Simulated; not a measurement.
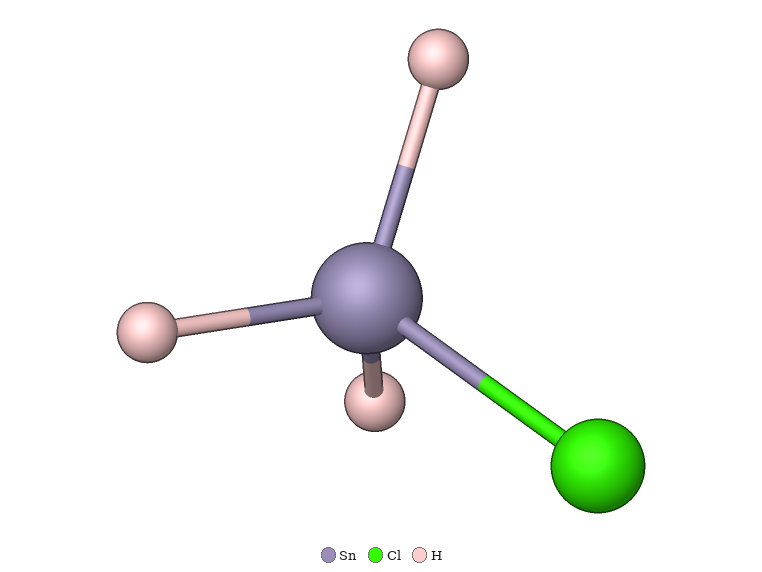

Sticks follow a distance rule. Harmonic vibrations computed with RKS PBE0-D4/def2-TZVP, core potentials on Sn at a stationary point of the same level.

Minimum or transition state?

Answer. A minimum: no imaginary frequency, and the lowest mode lies at 371 cm⁻¹.

How many vibrational modes are there, and where do they lie?

Answer. 9 modes: 371, 488, 488, 702, 705, 705, 1971, 1979, 1979 cm⁻¹.

Time and hardware: a run of the PBE0-D4/def2-TZVP vibrational analysis behind this (5 atoms in its input) took 12 s of wall time on 4 threads of Arm Neoverse V2. The host was shared, so the time is rough. The program was a development build.
